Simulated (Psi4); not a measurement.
# [SiH3]+ (SMILES [SiH3+]), step by step

Wanted: a structure relaxation (singlet [SiH3]+, CAM-B3LYP/def2-SVPD), then a single-point energy (doublet SiH3, UCAM-B3LYP/def2-SVPD), then a structure relaxation (doublet SiH3, UCAM-B3LYP/def2-SVPD) of H3Si. 

Program for the calculation: Psi4 1.11.

## Step 1: The structure to begin with

The species is [SiH3]+ (4 atoms), meant as a singlet with charge +1. SMILES: `[SiH3+]`. Geometry: relaxed at PBE0-D4/def2-TZVP. The run starts from this shape.

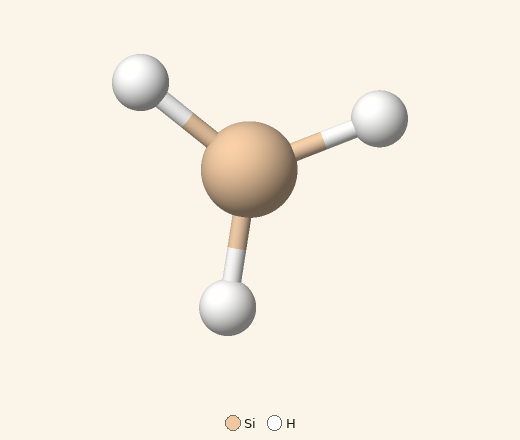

Viewed from a chosen angle; silicon light orange, hydrogen white.

## Step 2: A structure relaxation at CAM-B3LYP/def2-SVPD (density fitting) (run 1)

File h3si.inp:

```
memory 1.6 GB

molecule {
  1 1
  Si     0.00000000     0.00000000     0.00000000
  H      1.29805288     1.27632102     2.10326518
  H     -0.22374357    -2.77260617    -0.01870829
  H     -1.07430930     1.49609617    -2.08455689
  units au
  symmetry c1
}

set basis def2-SVPD
set reference rks

energy_value, wavefunction = optimize("cam-b3lyp", return_wfn=True)
print_variables()
```

Command:

```console
$ psi4 h3si.inp h3si.out -n 1
```

h3si.out:

```text
Psi4 1.11 release

gradient() will perform analytic gradient computation.

   => Loading Basis Set <=

    Name: DEF2-SVPD
    Role: ORBITAL
    Keyword: BASIS

         ---------------------------------------------------------
                                   SCF
                              RKS Reference
                        1 Threads,   1525 MiB Core
         ---------------------------------------------------------

  ==> Geometry <==

    Molecular point group: c1
    Full point group: C1

    Geometry (in Bohr), charge = 1, multiplicity = 1:

       Center              X                  Y                   Z               Mass
    ------------   -----------------  -----------------  -----------------  -----------------
         SI          -0.000000000325     0.000006143752    -0.000000000000    27.976926534650
         H            1.298052879675     1.276327163752     2.103265180000     1.007825032230
         H           -0.223743570325    -2.772600026248    -0.018708290000     1.007825032230
         H           -1.074309300325     1.496102313752    -2.084556890000     1.007825032230

  Running in c1 symmetry.

  Rotational constants: A =      5.14663  B =      5.14616  C =      2.57320 [cm^-1]
  Rotational constants: A = 154292.22891  B = 154278.01577  C =  77142.56101 [MHz]
  Nuclear repulsion =   15.721450090916820

  Charge       = 1
  Multiplicity = 1
  Electrons    = 16
  Nalpha       = 8
  Nbeta        = 8

  ==> Algorithm <==

  SCF Algorithm Type is DF.
  DIIS enabled.
  MOM disabled.
  Fractional occupation disabled.
  Guess Type is SAD.
  Energy threshold   = 1.00e-08
  Density threshold  = 1.00e-08
  Integral threshold = 1.00e-12

  ==> Primary Basis <==

  Basis Set: DEF2-SVPD
    Blend: DEF2-SVPD
    Number of shells: 22
    Number of basis functions: 48
    Number of Cartesian functions: 50
    Spherical Harmonics?: true
    Max angular momentum: 2

  ==> DFT Potential <==

   => LibXC <=

    Version 7.1.2

   => Composite Functional: CAM-B3LYP <=

    CAM-B3LYP Hyb-GGA Exchange-Correlation Functional

    Deriv               =              1
    GGA                 =           TRUE
    Meta                =          FALSE

    Exchange Hybrid     =           TRUE
    MP2 Hybrid          =          FALSE

   => Exchange Functionals <=

    0.3500         Becke 88 [omega = 0.3300]
    0.4600   Short-range recipe for B88 functional - erf [omega = 0.3300]

   => Exact (HF) Exchange <=

    0.4600            HF,LR [omega = 0.3300]
    0.1900               HF

   => Correlation Functionals <=

    0.1900   Vosko, Wilk & Nusair (VWN5)
    0.8100   Lee, Yang & Parr

   => LibXC Density Thresholds  <==

    XC_HYB_GGA_XC_CAM_B3LYP:  1.00E-14

   => Molecular Quadrature <=

    Radial Scheme          =       TREUTLER
    Pruning Scheme         =           NONE
    Nuclear Scheme         =       TREUTLER

    Blocking Scheme        =         OCTREE
    BS radius alpha        =              1
    Pruning alpha          =              1
    Radial Points          =             75
    Spherical Points       =            302
    Total Points           =          88040
    Total Blocks           =            711
    Max Points             =            256
    Max Functions          =             48
    Weights Tolerance      =       1.00E-15

   => Loading Basis Set <=

    Name: (DEF2-SVPD AUX)
    Role: JKFIT
    Keyword: DF_BASIS_SCF

  ==> Integral Setup <==

  DFHelper Memory: AOs need 0.010 GiB; user supplied 0.998 GiB.
  SCF_SUBTYPE=INCORE selected. In-core MEM_DF algorithm will be used.
  Using in-core AOs.

  ==> MemDFJK: Density-Fitted J/K Matrices <==

    J tasked:                   Yes
    K tasked:                   Yes
    wK tasked:                  Yes
    Omega:                3.300E-01
    Memory [MiB]:              1022
    Algorithm:                 Core
    Schwarz Cutoff:           1E-12
    Mask sparsity (%):       0.0000
    Fitting Condition:        1E-10

   => Auxiliary Basis Set <=

  Basis Set: (DEF2-SVPD AUX)
    Blend: DEF2-UNIVERSAL-JKFIT
    Number of shells: 56
    Number of basis functions: 182
    Number of Cartesian functions: 215
    Spherical Harmonics?: true
    Max angular momentum: 4

  Cached 100.0% of DFT collocation blocks in 0.119 [GiB].

  Minimum eigenvalue in the overlap matrix is 1.0530306356E-03.
  Reciprocal condition number of the overlap matrix is 1.9375171765E-04.
    Using symmetric orthogonalization.

  ==> Pre-Iterations <==

  SCF Guess: Superposition of Atomic Densities via on-the-fly atomic UHF (no occupation information).

   -------------------------
    Irrep   Nso     Nmo
   -------------------------
     A         48      48
   -------------------------
    Total      48      48
   -------------------------

  ==> Iterations <==

                           Total Energy        Delta E     RMS |[F,P]|

   @DF-RKS iter SAD:  -290.71640926122643   -2.90716e+02   0.00000e+00
   @DF-RKS iter   1:  -290.82877378288492   -1.12365e-01   1.85344e-03 ADIIS/DIIS
   @DF-RKS iter   2:  -290.83652529400013   -7.75151e-03   4.72783e-04 ADIIS/DIIS
   @DF-RKS iter   3:  -290.83693160732520   -4.06313e-04   1.08071e-04 ADIIS/DIIS
   @DF-RKS iter   4:  -290.83695257910477   -2.09718e-05   1.39566e-05 DIIS
   @DF-RKS iter   5:  -290.83695340381161   -8.24707e-07   1.63586e-06 DIIS
   @DF-RKS iter   6:  -290.83695341428393   -1.04723e-08   8.30885e-08 DIIS
   @DF-RKS iter   7:  -290.83695341430689   -2.29647e-11   4.56293e-09 DIIS
  Energy and wave function converged.

  ==> Post-Iterations <==

   Electrons on quadrature grid:
      Ntotal   =   15.9999997671 ; deviation = -2.329e-07

[... 18 lines left out ...]
    Final Occupation by Irrep:
[... 9 lines left out ...]
    Nuclear Repulsion Energy =             15.7214500909168198
[... 1 line left out ...]
    Two-Electron Energy =                 138.1958834042725641
[... 1 line left out ...]
    Empirical Dispersion Energy =           0.0000000000000000
[... 1 line left out ...]
    Total Energy =                       -290.8369534143068904
[... 15 lines left out ...]
 Dipole Y            :          0.0001206           -0.0000845            0.0000361
[... 74 lines left out ...]
    Weights Tolerance      =       1.00E-15
[... 47 lines left out ...]
	Measures of convergence in internal coordinates in au.
[... 6 lines left out ...]
	  Convergence Criteria     1.00e-06 *    3.00e-04 *             o    1.20e-03 *             o~
[... 117 lines left out ...]
                           Total Energy        Delta E     RMS |[F,P]|
[... 2 lines left out ...]
   @DF-RKS iter   1:  -290.83695617031486   -1.78473e-03   6.34887e-06 DIIS
[... 1 line left out ...]
   @DF-RKS iter   3:  -290.83695626588712   -3.61433e-09   2.42215e-07 DIIS
[... 1 line left out ...]
   @DF-RKS iter   5:  -290.83695626595852   -1.08002e-12   1.30093e-09 DIIS
[... 7 lines left out ...]
    Final Occupation by Irrep:
[... 9 lines left out ...]
    Nuclear Repulsion Energy =             15.7022746864500995
[... 1 line left out ...]
    Two-Electron Energy =                 138.1770606243093482
[... 1 line left out ...]
    Empirical Dispersion Energy =           0.0000000000000000
[... 1 line left out ...]
    Total Energy =                       -290.8369562659584631
[... 15 lines left out ...]
 Dipole Y            :          0.0000376           -0.0000259            0.0000117
[... 42 lines left out ...]
    Weights Tolerance      =       1.00E-15
[... 47 lines left out ...]
	Measures of convergence in internal coordinates in au.
[... 6 lines left out ...]
	  Convergence Criteria     1.00e-06 *    3.00e-04 *             o    1.20e-03 *             o
[... 86 lines left out ...]
                           Total Energy        Delta E     RMS |[F,P]|
[... 2 lines left out ...]
   @DF-RKS iter   1:  -290.83695622559270    1.75026e-04   1.13900e-06 DIIS
[... 1 line left out ...]
   @DF-RKS iter   3:  -290.83695622793221   -1.17552e-10   3.03742e-08 DIIS
[... 1 line left out ...]
  Energy and wave function converged.
[... 30 lines left out ...]
  @DF-RKS Final Energy:  -290.83695622793317
[... 4 lines left out ...]
    One-Electron Energy =                -428.3093715803840951
[... 1 line left out ...]
    DFT Exchange-Correlation Energy =     -16.4106439667658428
[... 1 line left out ...]
    VV10 Nonlocal Energy =                  0.0000000000000000
[... 15 lines left out ...]
 Dipole X            :         -0.0023772            0.0018051           -0.0005721
[... 1 line left out ...]
 Dipole Z            :          0.0013556           -0.0010286            0.0003270
[... 2 lines left out ...]
 ------------------------------------------------------------------------------------

	total time  =          1 seconds =       0.02 minutes

         ------------------------------------------------------------
                                   SCF GRAD
         ------------------------------------------------------------

  ==> Geometry <==

    Molecular point group: c1
    Full point group: C1

    Geometry (in Bohr), charge = 1, multiplicity = 1:

       Center              X                  Y                   Z               Mass
    ------------   -----------------  -----------------  -----------------  -----------------
         SI          -0.000131190977     0.000011804422     0.000074752890    27.976926534650
         H            1.300687180163     1.277717463442     2.104868716421     1.007825032230
         H           -0.222788559113    -2.775743829777    -0.019437406492     1.007825032230
         H           -1.074256798114     1.497698679055    -2.087506428174     1.007825032230

  Nuclear repulsion =   15.704153621459991

   => Molecular Quadrature <=

    Radial Scheme          =       TREUTLER
    Pruning Scheme         =           NONE
    Nuclear Scheme         =       TREUTLER

    Blocking Scheme        =         OCTREE
    BS radius alpha        =              1
    Pruning alpha          =              1
    Radial Points          =             75
    Spherical Points       =            302
    Total Points           =          88003
    Total Blocks           =            722
    Max Points             =            256
    Max Functions          =             48
    Weights Tolerance      =       1.00E-15

  -Total Gradient:
     Atom            X                  Y                   Z
    ------   -----------------  -----------------  -----------------
       1       -0.000100227324     0.000008772534     0.000056823232
       2        0.000033990290    -0.000001144135    -0.000018151179
       3        0.000033515392    -0.000003125812    -0.000018753094
       4        0.000032805523    -0.000001548055    -0.000020197563

	total time  =          0 seconds =       0.00 minutes

    			-----------------------------------------

    			 OPTKING 3.0: for geometry optimizations

    			        with contributions from

    			-----------------------------------------

	                            ===> Fragment 1 <==

	 Z (Atomic Numbers)          Masses                          Geom
	      14.000000            27.976927         -0.00013119  0.00001180  0.00007475
	       1.000000             1.007825          1.30068718  1.27771746  2.10486872
	       1.000000             1.007825         -0.22278856 -2.77574383 -0.01943741
	       1.000000             1.007825         -1.07425680  1.49769868 -2.08750643

	 - Coordinate -           - BOHR/RAD -       - ANG/DEG -
	 R(1,2)           =         2.784747           1.473625
	 R(1,3)           =         2.784740           1.473621
	 R(1,4)           =         2.784745           1.473624
[... 5 lines of this table left out ...]
	 O(4,1,2,3)       =         0.001673           0.095845

	        --- Internal Coordinate Step in ANG or DEG, aJ/ANG or AJ/DEG ---
	-------------------------------------------------------------------------------
	           Coordinate      Previous         Force          Change          New
	           ----------      --------        ------          ------        ------
	               R(1,2)       1.47362       -0.00001        0.00003       1.47366
	               R(1,3)       1.47362       -0.00001        0.00002       1.47364
	               R(1,4)       1.47362       -0.00001        0.00003       1.47366
[... 5 lines of this table left out ...]
	           O(4,1,2,3)       0.09585       -0.00000       -0.15309      -0.05724
	-------------------------------------------------------------------------------

	                                 ==> Convergence Check <==

	Measures of convergence in internal coordinates in au.

	Criteria marked as inactive (o), active & met (*), and active & unmet ( ).

	----------------------------------------------------------------------------------------------
	   Step    Total Energy     Delta E     Max Force     RMS Force      Max Disp      RMS Disp
	----------------------------------------------------------------------------------------------
	  Convergence Criteria     1.00e-06 *    3.00e-04 *             o    1.20e-03 *             o
	----------------------------------------------------------------------------------------------
	     3    -290.83695623    3.80e-08 *    3.58e-05 *    2.07e-05 o    2.67e-03      1.54e-03 o  ~
	----------------------------------------------------------------------------------------------

Next Geometry in Ang
	Fragment 1 (Ang)

	   Si   0.0007843855  -0.0000718110  -0.0004442142
	    H   0.6880213398   0.6761826301   1.1140283458
	    H  -0.1181833650  -1.4688659179  -0.0101275689
	    H  -0.5687646138   0.7925879408  -1.1045151105

    Final optimized geometry and variables:
    Molecular point group: c1
    Full point group: C1

    Geometry (in Bohr), charge = 1, multiplicity = 1:

    SI          -0.000131190977     0.000011804422     0.000074752890
    H            1.300687180163     1.277717463442     2.104868716421
    H           -0.222788559113    -2.775743829777    -0.019437406492
    H           -1.074256798114     1.497698679055    -2.087506428174

  Variable Map:
  ----------------------------------------------------------------------------
  "CURRENT ENERGY"              =>    -290.836956227933
  "CURRENT REFERENCE ENERGY"    =>    -290.836956227933
  "DD SOLVATION ENERGY"         =>       0.000000000000
  "DFT FUNCTIONAL TOTAL ENERGY" =>    -290.836956227933
  "DFT TOTAL ENERGY"            =>    -290.836956227933
  "DFT VV10 ENERGY"             =>       0.000000000000
  "DFT XC ENERGY"               =>     -16.410643966766
  "GRID ELECTRONS ALPHA"        =>       7.999999991416
  "GRID ELECTRONS BETA"         =>       7.999999991416
  "GRID ELECTRONS TOTAL"        =>      15.999999982832
  "NUCLEAR REPULSION ENERGY"    =>      15.704153621460
  "ONE-ELECTRON ENERGY"         =>    -428.309371580384
  "OPTIMIZATION ITERATIONS"     =>       3.000000000000
  "PCM POLARIZATION ENERGY"     =>       0.000000000000
  "PE ENERGY"                   =>       0.000000000000
  "SCF ITERATION ENERGY"        =>    -290.836956227933
  "SCF ITERATIONS"              =>       4.000000000000
  "SCF TOTAL ENERGY"            =>    -290.836956227933
  "TWO-ELECTRON ENERGY"         =>     138.178905697757
  "XC GRID RADIAL POINTS"       =>      75.000000000000
  "XC GRID SPHERICAL POINTS"    =>     302.000000000000
  "XC GRID TOTAL POINTS"        =>   88003.000000000000

  Array Variable Map:
  ----------------------------------------------------------------------------
  "CURRENT DIPOLE"              =>      -0.000572096300 ... 0.000327049504 1 by 3
  "CURRENT GRADIENT"            =>      -0.000100227324 ... -0.000020197563 4 by 3
  "DFT TOTAL GRADIENT"          =>      -0.000100227324 ... -0.000020197563 4 by 3
  "SCF DIPOLE"                  =>      -0.000572096300 ... 0.000327049504 1 by 3
  "SCF TOTAL ENERGIES"          =>    -290.837131251393 ... -290.836956227933 1 by 5
  "SCF TOTAL GRADIENT"          =>      -0.000100227324 ... -0.000020197563 4 by 3

    Psi4 run time: 0:00:06.48

[set-up sections that repeat, and orbital energies of the middle runs, are left out above]
```

The script printed:

```text
Optimizer: Optimization complete!
```

Wall time 7.8 s (1 thread of AMD EPYC 7R43 (Zen 3), shared host); peak memory 0.36 GiB.

The path in brief:

| step | energy from the first frame kept (eV) | largest force (eV/Å) |
| --- | --- | --- |
| 0 | 0.0000 | 0.0319 |
| 1 | -0.0001 | 0.0036 |
| 2 | -0.0001 | 0.0059 |

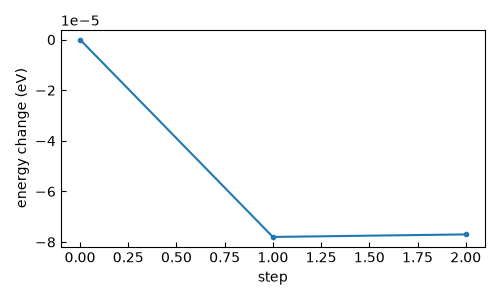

Energy along the run.

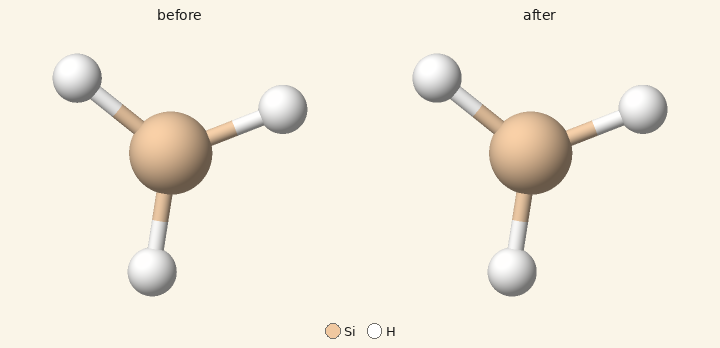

Before and after, at one scale.

After the run. Bond lengths: Si1–H2 1.474 Å, Si1–H3 1.474 Å, Si1–H4 1.474 Å. Angles: H2–Si1–H3 120.0°, H2–Si1–H4 120.0°, H3–Si1–H4 120.0°.

## Step 3: Doublet neutral SiH3: the energy at UCAM-B3LYP/def2-SVPD (density fitting) (run 2)

File run.py:

```python
import psi4

psi4.set_memory(1600000000)
psi4.set_num_threads(1)
psi4.set_output_file('psi4.out', False)

m = psi4.geometry("""
0 2
Si    -0.000069     0.000003     0.000040
H      0.688294     0.676136     1.113849
H     -0.117895    -1.468864    -0.010286
H     -0.568472     0.792545    -1.104661
symmetry c1
""")

options = {'reference': 'uks'}
psi4.set_options(options)

E = psi4.energy("cam-b3lyp/def2-SVPD", molecule=m)
print(f'total energy {E:.8f} hartree = {E * 27.211386:.5f} eV')
```

Command:

```console
$ python run.py
```

psi4.out, cut to the lines that bear on the results:

```text
[...]
  Running in c1 symmetry.
[...]
  Nuclear repulsion =   15.704149938126301
[...]
  Multiplicity = 2
[...]
  Nalpha       = 9
  Nbeta        = 8
[...]
    Number of basis functions: 48
[...]
   @DF-UKS iter   1:  -291.11761017274716   -4.02499e-01   2.32357e-03 ADIIS/DIIS
[...]
   @DF-UKS iter   6:  -291.12774657990411   -5.11843e-07   6.84103e-07 DIIS
[...]
   @S^2 Observed:                7.550435661E-01
[...]
    Orbital Energies [Eh]
    ---------------------
    Alpha Occupied:
       1A    -66.191965     2A     -5.363715     3A     -3.730487
       4A     -3.723990     5A     -3.723989     6A     -0.619826
       7A     -0.430424     8A     -0.430422     9A     -0.244150
    Alpha Virtual:
      10A      0.038223    11A      0.061773    12A      0.083324
      13A      0.083327    14A      0.131741    15A      0.131741
      16A      0.184107    17A      0.184108    18A      0.237663
      19A      0.273606    20A      0.273607    21A      0.290580
      22A      0.308984    23A      0.310788    24A      0.339774
      25A      0.339774    26A      0.435189    27A      0.454302
[...]
  @DF-UKS Final Energy:  -291.12774657990411
   => Energetics <=
    Nuclear Repulsion Energy =             15.7041499381263012
    One-Electron Energy =                -433.6219783288350982
    Two-Electron Energy =                 143.3475840960936694
    DFT Exchange-Correlation Energy =     -16.5575022852890150
    Empirical Dispersion Energy =           0.0000000000000000
    VV10 Nonlocal Energy =                  0.0000000000000000
    Total Energy =                       -291.1277465799041124
[...]
 Multipole Moments:
 ------------------------------------------------------------------------------------
     Multipole            Electronic (a.u.)      Nuclear  (a.u.)        Total (a.u.)
 ------------------------------------------------------------------------------------
 L = 1.  Multiply by 2.5417464519 to convert [e a0] to [Debye]
 Dipole X            :         -0.0013208            0.0018039            0.0004832
 Dipole Y            :          0.0001373           -0.0001623           -0.0000250
 Dipole Z            :          0.0007544           -0.0010296           -0.0002752
 Magnitude           :                                                    0.0005566
[...]
```

Standard output:

```text
total energy -291.12774658 hartree = -7921.98949 eV
```

Wall time 3.9 s (1 thread of AMD EPYC 7R43 (Zen 3), shared host); peak memory 0.32 GiB.

(Continued in part 2 of 2.)
